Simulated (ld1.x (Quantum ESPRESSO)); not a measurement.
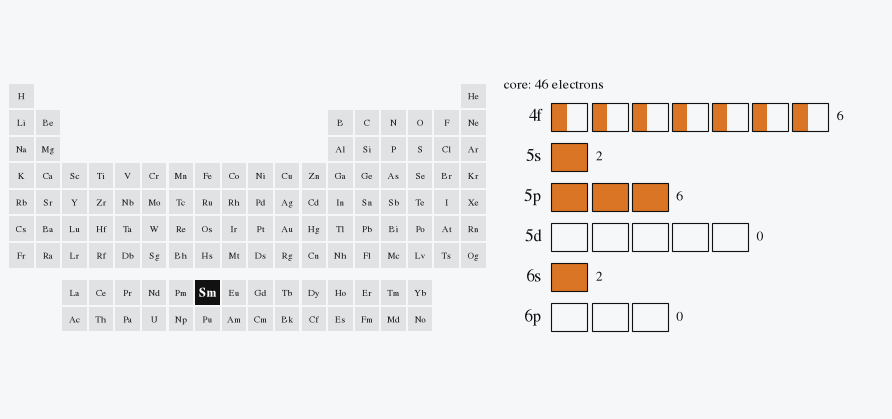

Left, the place of samarium in the periodic table; right, the valence shells of the reference configuration: a box for each of the 2l + 1 orbitals, shaded by the share of the shell that is filled, with the electron count at the right.

Pseudopotential generation for Sm (part 1 of 2)

Samarium (Sm, Z = 62), core [Kr] 4d10, reference valence 4f6 5s2 5p6 5d0 6s2 6p0, valence charge 16. Computed at this level: RRKJ potential, LDA (PZ), non-relativistic, made with ld1.x (Quantum ESPRESSO) 7.5.

## The input
```
 &input
   title='Sm', zed=62., rel=0, dft='PZ', iswitch=3,
   config='[Xe] 4f6 5d0 6s2 6p0',
   nld=4, rlderiv=3.05, eminld=-5.0, emaxld=5.0, deld=0.02
 /
 &inputp
   pseudotype=2, tm=.false., rho0=0.02, lloc=0,
   nlcc=.false.,
   file_pseudopw='Sm.UPF', file_wfcaegen='ae.wfc', file_wfcncgen='nc.wfc', file_beta='beta', file_chi='chi'
 /
4
5P  2  1   6.00   0.00  2.70  2.70  0.0
5D  3  2   0.00   0.00  2.80  2.80  0.0
4F  4  3   6.00   0.00  0.95  0.95  0.0
5S  1  0   2.00   0.00  1.50  1.50  0.0
 &test
   configts(1)='4f6 5s2 5p6 5d0 6s2 6p0'
 /
```

## Input of the test run
```
 &input
   title='Sm', zed=62., rel=0, dft='PZ', iswitch=2,
   config='[Xe] 4f6 5d0 6s2 6p0'
 /
 &test
   file_pseudo='Sm.UPF', nconf=10,
   configts(1)='4f6 5s2 5p6 5d0 6s2 6p0',
   configts(2)='4f6 5s2 5p6 5d0 6s1 6p0',
   configts(3)='4f6 5s2 5p6 5d0 6s0 6p0',
   configts(4)='4f5 5s2 5p6 5d0 6s0 6p0',
   configts(5)='4f6 5s2 5p6 5d0 6s0 6p2',
   configts(6)='4f6 5s2 5p6 5d0.5 6s1.5 6p0',
   configts(7)='4f6 5s2 5p6 5d0 6s0 6p1',
   configts(8)='4f6 5s1 5p6 5d0 6s2 6p0',
   configts(9)='4f6 5s2 5p6 5d0 6s2 6p0', lsdts(9)=1,
   configts(10)='4f6 5s2 5p6 5d0 6s1 6p0', lsdts(10)=1
 /
```

Command:
```bash
ld1.x < Sm.in > Sm.out
```

## Output
```
     Program LD1 v.7.5
     --------------------------- All-electron run ----------------------------

     Sm

     atomic number is 62.00
     dft =PZ   lsd =0 sic =0 latt =0  beta=0.20 tr2=1.0E-14
     Exchange-correlation= PZ
                           (   1   1   0   0   0   0   0)
     mesh =1259 r(mesh) =  99.27220 a.u. xmin = -7.00 dx = 0.01250
     1 Ry =  13.60569312 eV

     n l     nl                  e(Ry)          e(Ha)          e(eV)
     1 0     1S 1( 2.00)     -3234.3686     -1617.1843    -44005.8270
     2 0     2S 1( 2.00)      -510.9987      -255.4993     -6952.4914
     2 1     2P 1( 6.00)      -485.4606      -242.7303     -6605.0273
     3 0     3S 1( 2.00)      -111.4626       -55.7313     -1516.5255
     3 1     3P 1( 6.00)      -100.1689       -50.0844     -1362.8669
     4 0     4S 1( 2.00)       -21.6889       -10.8445      -295.0927
     4 1     4P 1( 6.00)       -17.3449        -8.6725      -235.9897
     3 2     3D 1(10.00)       -79.0577       -39.5289     -1075.6355
     5 0     5S 1( 2.00)        -2.8162        -1.4081       -38.3162
     5 1     5P 1( 6.00)        -1.6713        -0.8356       -22.7388
     4 2     4D 1(10.00)        -9.6294        -4.8147      -131.0151
     4 3     4F 1( 6.00)        -0.4348        -0.2174        -5.9162
     5 2     5D 1( 0.00)        -0.1806        -0.0903        -2.4578
     6 0     6S 1( 2.00)        -0.2569        -0.1285        -3.4958
     6 1     6P 1( 0.00)        -0.1022        -0.0511        -1.3908

     final scf error:  6.2E-15 reached in  34 iterations

     Etot =  -20062.470194 Ry,  -10031.235097 Ha, -272963.812742 eV

     Ekin =   20053.659866 Ry,   10026.829933 Ha,  272843.942123 eV
     Encl =  -47601.504095 Ry,  -23800.752048 Ha, -647651.456914 eV
     Eh   =    7925.806025 Ry,    3962.903013 Ha,  107836.084535 eV
     Exc  =    -440.431989 Ry,    -220.215995 Ha,   -5992.382486 eV

     normalization and overlap integrals

     s(1S/1S) =  1.000000  <r> =   0.0245  <r2> =    0.0008  r(max) =   0.0163
     s(2S/2S) =  1.000000  <r> =   0.1045  <r2> =    0.0128  r(max) =   0.0894
     s(2P/2P) =  1.000000  <r> =   0.0886  <r2> =    0.0095  r(max) =   0.0696
     s(3S/3S) =  1.000000  <r> =   0.2710  <r2> =    0.0837  r(max) =   0.2492
     s(3P/3P) =  1.000000  <r> =   0.2606  <r2> =    0.0785  r(max) =   0.2370
     s(4S/4S) =  1.000000  <r> =   0.6134  <r2> =    0.4245  r(max) =   0.5686
     s(4P/4P) =  1.000000  <r> =   0.6293  <r2> =    0.4502  r(max) =   0.5757
     s(3D/3D) =  1.000000  <r> =   0.2319  <r2> =    0.0632  r(max) =   0.1893
     s(5S/5S) =  1.000000  <r> =   1.5001  <r2> =    2.5346  r(max) =   1.3302
     s(5P/5P) =  1.000000  <r> =   1.7037  <r2> =    3.3049  r(max) =   1.4702
     s(4D/4D) =  1.000000  <r> =   0.6709  <r2> =    0.5223  r(max) =   0.5903
     s(4F/4F) =  1.000000  <r> =   0.9464  <r2> =    1.2093  r(max) =   0.5977
     s(5D/5D) =  1.000000  <r> =   3.0776  <r2> =   11.7387  r(max) =   2.1391
     s(6S/6S) =  1.000000  <r> =   4.5031  <r2> =   23.0027  r(max) =   3.8492
     s(6P/6P) =  1.000000  <r> =   5.9528  <r2> =   40.5286  r(max) =   5.0046

     ------------------------ End of All-electron run ------------------------

     --------------------- Generating NC pseudopotential ---------------------

      Generating local pot.: lloc=0, matching radius rcloc =   1.5000

      Wfc   5P  rcut= 2.712  Estimated cut-off energy=       25.06 Ry
      This function has    0 nodes for 0 < r <    2.712

      Wfc   5D  rcut= 2.781  Estimated cut-off energy=       29.99 Ry
      This function has    0 nodes for 0 < r <    2.781

      Wfc   4F  rcut= 0.949  Estimated cut-off energy=      326.90 Ry
      This function has    0 nodes for 0 < r <    0.949

     ------------------- End of pseudopotential generation -------------------

     --------------------------- All-electron run ----------------------------

     Sm

     atomic number is 62.00
     dft =PZ   lsd =0 sic =0 latt =0  beta=0.20 tr2=1.0E-14
     Exchange-correlation= PZ
                           (   1   1   0   0   0   0   0)
     mesh =1259 r(mesh) =  99.27220 a.u. xmin = -7.00 dx = 0.01250
     1 Ry =  13.60569312 eV

     n l     nl                  e(Ry)          e(Ha)          e(eV)
     1 0     1S 1( 2.00)     -3234.3686     -1617.1843    -44005.8270
     2 0     2S 1( 2.00)      -510.9987      -255.4993     -6952.4914
     2 1     2P 1( 6.00)      -485.4606      -242.7303     -6605.0273
     3 0     3S 1( 2.00)      -111.4626       -55.7313     -1516.5255
     3 1     3P 1( 6.00)      -100.1689       -50.0844     -1362.8669
     4 0     4S 1( 2.00)       -21.6889       -10.8445      -295.0927
     4 1     4P 1( 6.00)       -17.3449        -8.6725      -235.9897
     3 2     3D 1(10.00)       -79.0577       -39.5289     -1075.6355
     5 0     5S 1( 2.00)        -2.8162        -1.4081       -38.3162
     5 1     5P 1( 6.00)        -1.6713        -0.8356       -22.7388
     4 2     4D 1(10.00)        -9.6294        -4.8147      -131.0151
     4 3     4F 1( 6.00)        -0.4348        -0.2174        -5.9162
     5 2     5D 1( 0.00)        -0.1806        -0.0903        -2.4578
     6 0     6S 1( 2.00)        -0.2569        -0.1285        -3.4958
     6 1     6P 1( 0.00)        -0.1022        -0.0511        -1.3908

     final scf error:  6.2E-15 reached in  34 iterations

     Etot =  -20062.470194 Ry,  -10031.235097 Ha, -272963.812742 eV

     Ekin =   20053.659866 Ry,   10026.829933 Ha,  272843.942123 eV
     Encl =  -47601.504095 Ry,  -23800.752048 Ha, -647651.456914 eV
     Eh   =    7925.806025 Ry,    3962.903013 Ha,  107836.084535 eV
     Exc  =    -440.431989 Ry,    -220.215995 Ha,   -5992.382486 eV

     normalization and overlap integrals

     s(1S/1S) =  1.000000  <r> =   0.0245  <r2> =    0.0008  r(max) =   0.0163
     s(2S/2S) =  1.000000  <r> =   0.1045  <r2> =    0.0128  r(max) =   0.0894
     s(2P/2P) =  1.000000  <r> =   0.0886  <r2> =    0.0095  r(max) =   0.0696
     s(3S/3S) =  1.000000  <r> =   0.2710  <r2> =    0.0837  r(max) =   0.2492
     s(3P/3P) =  1.000000  <r> =   0.2606  <r2> =    0.0785  r(max) =   0.2370
     s(4S/4S) =  1.000000  <r> =   0.6134  <r2> =    0.4245  r(max) =   0.5686
     s(4P/4P) =  1.000000  <r> =   0.6293  <r2> =    0.4502  r(max) =   0.5757
     s(3D/3D) =  1.000000  <r> =   0.2319  <r2> =    0.0632  r(max) =   0.1893
     s(5S/5S) =  1.000000  <r> =   1.5001  <r2> =    2.5346  r(max) =   1.3302
     s(5P/5P) =  1.000000  <r> =   1.7037  <r2> =    3.3049  r(max) =   1.4702
     s(4D/4D) =  1.000000  <r> =   0.6709  <r2> =    0.5223  r(max) =   0.5903
     s(4F/4F) =  1.000000  <r> =   0.9464  <r2> =    1.2093  r(max) =   0.5977
     s(5D/5D) =  1.000000  <r> =   3.0776  <r2> =   11.7387  r(max) =   2.1391
     s(6S/6S) =  1.000000  <r> =   4.5031  <r2> =   23.0027  r(max) =   3.8492
     s(6P/6P) =  1.000000  <r> =   5.9528  <r2> =   40.5286  r(max) =   5.0046

     ------------------------ End of All-electron run ------------------------

     Computing logarithmic derivative in   3.05456
     Message from routine compute phi:
     negative determinant

      ld=  -0.161323 f2ae  0.067232 faenor  0.572473
     Computing logarithmic derivative in   3.05456
     Computing the partial wave expansion
       no projector for channel:   0
     R is outside the sphere for l=    1 j= 0.00
     R is outside the sphere for l=    2 j= 0.00
     R is outside the sphere for l=    3 j= 0.00

     ---------------------- Testing the pseudopotential ----------------------

     Sm

     atomic number is 62.00   valence charge is 16.00
     dft =PZ   lsd =0 sic =0 latt =0  beta=0.20 tr2=1.0E-14
     mesh =1259 r(mesh) =  99.27220 xmin = -7.00 dx = 0.01250

     n l     nl             e AE (Ry)        e PS (Ry)    De AE-PS (Ry)
     4 3     4F   1( 6.00)       -0.43483       -0.43483        0.00000
     1 0     5S   1( 2.00)       -2.81619       -2.81619        0.00000
     2 1     5P   1( 6.00)       -1.67127       -1.67127        0.00000
     3 2     5D   1( 0.00)       -0.18064       -0.18064        0.00000
     2 0     6S   1( 2.00)       -0.25693       -0.25922        0.00228
     3 1     6P   1( 0.00)       -0.10222       -0.10298        0.00076

     eps = 9.8E-15  iter = 16

     Etot =  -20062.470194 Ry,  -10031.235097 Ha, -272963.812742 eV
     Etotps =  -160.742574 Ry,     -80.371287 Ha,   -2187.014136 eV

     Ekin =     189.818594 Ry,      94.909297 Ha,    2582.613540 eV
     Encl =    -300.868930 Ry,    -150.434465 Ha,   -4093.530329 eV
     Ehrt =     147.579260 Ry,      73.789630 Ha,    2007.918123 eV
     Ecxc =     -18.038329 Ry,      -9.019165 Ha,    -245.423973 eV
     Epseu=    -179.233169 Ry,     -89.616585 Ha,   -2438.591497 eV

     ---------------------- End of pseudopotential test ----------------------
```

## Output of the test run (extracts)
```
     ---------------------- Testing the pseudopotential ----------------------

     Sm

     atomic number is 62.00   valence charge is 16.00
     dft =PZ   lsd =0 sic =0 latt =0  beta=0.20 tr2=1.0E-14
     mesh =1259 r(mesh) =  99.27220 xmin = -7.00 dx = 0.01250

     n l     nl             e AE (Ry)        e PS (Ry)    De AE-PS (Ry)
     4 3     4F   1( 6.00)       -0.43483       -0.43483       -0.00000
     1 0     5S   1( 2.00)       -2.81619       -2.81619        0.00000
     2 1     5P   1( 6.00)       -1.67127       -1.67127        0.00000
     3 2     5D   1( 0.00)       -0.18064       -0.18064        0.00000
     2 0     6S   1( 2.00)       -0.25693       -0.25922        0.00228
     3 1     6P   1( 0.00)       -0.10222       -0.10298        0.00076

     eps = 1.2E-15  iter = 19

     Etot =  -20062.470194 Ry,  -10031.235097 Ha, -272963.812742 eV
     Etotps =  -160.742570 Ry,     -80.371285 Ha,   -2187.014076 eV

     Ekin =     189.818600 Ry,      94.909300 Ha,    2582.613620 eV
     Encl =    -300.868927 Ry,    -150.434463 Ha,   -4093.530287 eV
     Ehrt =     147.579258 Ry,      73.789629 Ha,    2007.918094 eV
     Ecxc =     -18.038329 Ry,      -9.019165 Ha,    -245.423970 eV
     Epseu=    -179.233172 Ry,     -89.616586 Ha,   -2438.591532 eV

     ---------------------- End of pseudopotential test ----------------------

     ---------------------- Testing the pseudopotential ----------------------

     Sm

     atomic number is 62.00   valence charge is 16.00
     dft =PZ   lsd =0 sic =0 latt =0  beta=0.20 tr2=1.0E-14
     mesh =1259 r(mesh) =  99.27220 xmin = -7.00 dx = 0.01250

     n l     nl             e AE (Ry)        e PS (Ry)    De AE-PS (Ry)
     4 3     4F   1( 6.00)       -0.87612       -0.87789        0.00178
     1 0     5S   1( 2.00)       -3.25818       -3.26044        0.00225
     2 1     5P   1( 6.00)       -2.11100       -2.11312        0.00212
     3 2     5D   1( 0.00)       -0.58394       -0.58562        0.00168
     2 0     6S   1( 1.00)       -0.60134       -0.60552        0.00418
     3 1     6P   1( 0.00)       -0.40217       -0.40425        0.00208

     eps = 7.1E-15  iter = 19

     Etot =  -20062.044537 Ry,  -10031.022268 Ha, -272958.021385 eV
     Etotps =  -160.313729 Ry,     -80.156865 Ha,   -2181.179406 eV
     dEtot_ae =       0.425657 Ry
     dEtot_ps =       0.428840 Ry,   Delta E=      -0.003183 Ry

     Ekin =     189.920706 Ry,      94.960353 Ha,    2584.002850 eV
     Encl =    -293.692670 Ry,    -146.846335 Ha,   -3995.892341 eV
     Ehrt =     140.778678 Ry,      70.389339 Ha,    1915.391494 eV
     Ecxc =     -17.749727 Ry,      -8.874864 Ha,    -241.497345 eV
     Epseu=    -179.570717 Ry,     -89.785358 Ha,   -2443.184063 eV

     ---------------------- End of pseudopotential test ----------------------

     ---------------------- Testing the pseudopotential ----------------------

     Sm

     atomic number is 62.00   valence charge is 16.00
     dft =PZ   lsd =0 sic =0 latt =0  beta=0.20 tr2=1.0E-14
     mesh =1259 r(mesh) =  99.27220 xmin = -7.00 dx = 0.01250

     n l     nl             e AE (Ry)        e PS (Ry)    De AE-PS (Ry)
     4 3     4F   1( 6.00)       -1.39010       -1.39434        0.00424
     1 0     5S   1( 2.00)       -3.77287       -3.77827        0.00540  !
     2 1     5P   1( 6.00)       -2.62096       -2.62597        0.00501  !
     3 2     5D   1( 0.00)       -1.03997       -1.04413        0.00416
     2 0     6S   1( 0.00)       -0.94788       -0.95545        0.00757  !
     3 1     6P   1( 0.00)       -0.69457       -0.69925        0.00468

     eps = 7.9E-15  iter = 19

     Etot =  -20061.262981 Ry,  -10030.631490 Ha, -272947.387777 eV
     Etotps =  -159.526619 Ry,     -79.763310 Ha,   -2170.470223 eV
     dEtot_ae =       1.207213 Ry
     dEtot_ps =       1.215951 Ry,   Delta E=      -0.008738 Ry

     Ekin =     190.082480 Ry,      95.041240 Ha,    2586.203893 eV
     Encl =    -285.284629 Ry,    -142.642315 Ha,   -3881.495118 eV
     Ehrt =     133.297138 Ry,      66.648569 Ha,    1813.599952 eV
     Ecxc =     -17.455083 Ry,      -8.727541 Ha,    -237.488497 eV
     Epseu=    -180.166525 Ry,     -90.083263 Ha,   -2451.290453 eV

     ---------------------- End of pseudopotential test ----------------------

     ---------------------- Testing the pseudopotential ----------------------

     Sm

     atomic number is 62.00   valence charge is 16.00
     dft =PZ   lsd =0 sic =0 latt =0  beta=0.20 tr2=1.0E-14
     mesh =1259 r(mesh) =  99.27220 xmin = -7.00 dx = 0.01250

     n l     nl             e AE (Ry)        e PS (Ry)    De AE-PS (Ry)
     4 3     4F   1( 5.00)       -2.69157       -2.74798        0.05642  !
     1 0     5S   1( 2.00)       -4.83053       -4.83283        0.00230
     2 1     5P   1( 6.00)       -3.62019       -3.63473        0.01454  !
     3 2     5D   1( 0.00)       -1.85681       -1.84854       -0.00827  !
     2 0     6S   1( 0.00)       -1.53271       -1.54613        0.01342  !
     3 1     6P   1( 0.00)       -1.21146       -1.21793        0.00647  !

     eps = 8.3E-16  iter = 14

     Etot =  -20059.239231 Ry,  -10029.619615 Ha, -272919.853255 eV
     Etotps =  -157.475607 Ry,     -78.737804 Ha,   -2142.564788 eV
     dEtot_ae =       3.230963 Ry
     dEtot_ps =       3.266962 Ry,   Delta E=      -0.036000 Ry

     Ekin =     172.187105 Ry,      86.093552 Ha,    2342.724905 eV
     Encl =    -269.263227 Ry,    -134.631613 Ha,   -3663.512833 eV
     Ehrt =     117.295794 Ry,      58.647897 Ha,    1595.890581 eV
     Ecxc =     -16.133581 Ry,      -8.066791 Ha,    -219.508557 eV
     Epseu=    -161.561698 Ry,     -80.780849 Ha,   -2198.158884 eV

     ---------------------- End of pseudopotential test ----------------------

     ---------------------- Testing the pseudopotential ----------------------

     Sm

     atomic number is 62.00   valence charge is 16.00
     dft =PZ   lsd =0 sic =0 latt =0  beta=0.20 tr2=1.0E-14
     mesh =1259 r(mesh) =  99.27220 xmin = -7.00 dx = 0.01250

     n l     nl             e AE (Ry)        e PS (Ry)    De AE-PS (Ry)
     4 3     4F   1( 6.00)       -0.59280       -0.59388        0.00108
     1 0     5S   1( 2.00)       -2.97554       -2.97720        0.00166
     2 1     5P   1( 6.00)       -1.82771       -1.82914        0.00143
     3 2     5D   1( 0.00)       -0.30215       -0.30325        0.00110
     2 0     6S   1( 0.00)       -0.33758       -0.34088        0.00330
     3 1     6P   1( 2.00)       -0.16691       -0.16827        0.00136

     eps = 4.0E-15  iter = 29

     Etot =  -20062.145121 Ry,  -10031.072560 Ha, -272959.389900 eV
     Etotps =  -160.414058 Ry,     -80.207029 Ha,   -2182.544452 eV
     dEtot_ae =       0.325073 Ry
     dEtot_ps =       0.328511 Ry,   Delta E=      -0.003438 Ry

     Ekin =     190.175672 Ry,      95.087836 Ha,    2587.471837 eV
     Encl =    -298.252291 Ry,    -149.126145 Ha,   -4057.929140 eV
     Ehrt =     145.170086 Ry,      72.585043 Ha,    1975.139647 eV
     Ecxc =     -17.908726 Ry,      -8.954363 Ha,    -243.660631 eV
     Epseu=    -179.598801 Ry,     -89.799400 Ha,   -2443.566165 eV

     ---------------------- End of pseudopotential test ----------------------

     ---------------------- Testing the pseudopotential ----------------------

     Sm

     atomic number is 62.00   valence charge is 16.00
     dft =PZ   lsd =0 sic =0 latt =0  beta=0.20 tr2=1.0E-14
     mesh =1259 r(mesh) =  99.27220 xmin = -7.00 dx = 0.01250

     n l     nl             e AE (Ry)        e PS (Ry)    De AE-PS (Ry)
     4 3     4F   1( 6.00)       -0.36841       -0.37256        0.00416
     1 0     5S   1( 2.00)       -2.74883       -2.75009        0.00126
     2 1     5P   1( 6.00)       -1.60747       -1.60886        0.00139
     3 2     5D   1( 0.50)       -0.14120       -0.14169        0.00049
     2 0     6S   1( 1.50)       -0.23599       -0.23836        0.00237
     3 1     6P   1( 0.00)       -0.09051       -0.09138        0.00087

     eps = 7.2E-15  iter = 22

     Etot =  -20062.427236 Ry,  -10031.213618 Ha, -272963.228276 eV
     Etotps =  -160.698574 Ry,     -80.349287 Ha,   -2186.415478 eV
     dEtot_ae =       0.042957 Ry
     dEtot_ps =       0.043996 Ry,   Delta E=      -0.001039 Ry

     Ekin =     189.985600 Ry,      94.992800 Ha,    2584.885767 eV
     Encl =    -302.062623 Ry,    -151.031312 Ha,   -4109.771359 eV
     Ehrt =     148.529525 Ry,      74.264762 Ha,    2020.847132 eV
     Ecxc =     -18.115936 Ry,      -9.057968 Ha,    -246.479865 eV
     Epseu=    -179.035139 Ry,     -89.517569 Ha,   -2435.897154 eV

     ---------------------- End of pseudopotential test ----------------------

     ---------------------- Testing the pseudopotential ----------------------

     Sm

     atomic number is 62.00   valence charge is 16.00
     dft =PZ   lsd =0 sic =0 latt =0  beta=0.20 tr2=1.0E-14
     mesh =1259 r(mesh) =  99.27220 xmin = -7.00 dx = 0.01250

     n l     nl             e AE (Ry)        e PS (Ry)    De AE-PS (Ry)
     4 3     4F   1( 6.00)       -0.95182       -0.95434        0.00252
     1 0     5S   1( 2.00)       -3.33449       -3.33773        0.00323
     2 1     5P   1( 6.00)       -2.18551       -2.18847        0.00296
     3 2     5D   1( 0.00)       -0.64242       -0.64483        0.00240
     2 0     6S   1( 0.00)       -0.64120       -0.64603        0.00484
     3 1     6P   1( 1.00)       -0.44031       -0.44286        0.00255

     eps = 9.9E-15  iter = 22

     Etot =  -20061.844838 Ry,  -10030.922419 Ha, -272955.304340 eV
     Etotps =  -160.111848 Ry,     -80.055924 Ha,   -2178.432674 eV
     dEtot_ae =       0.625356 Ry
     dEtot_ps =       0.630721 Ry,   Delta E=      -0.005365 Ry

     Ekin =     190.126473 Ry,      95.063236 Ha,    2586.802442 eV
     Encl =    -292.436301 Ry,    -146.218150 Ha,   -3978.798569 eV
     Ehrt =     139.653963 Ry,      69.826981 Ha,    1900.088964 eV
     Ecxc =     -17.682692 Ry,      -8.841346 Ha,    -240.585278 eV
     Epseu=    -179.773291 Ry,     -89.886646 Ha,   -2445.940233 eV

     ---------------------- End of pseudopotential test ----------------------
```

(Continued in part 2.) Outcome of the run: generated, with a ghost state.

Timing: the run behind this took 1.5 s on one thread (processor not recorded).
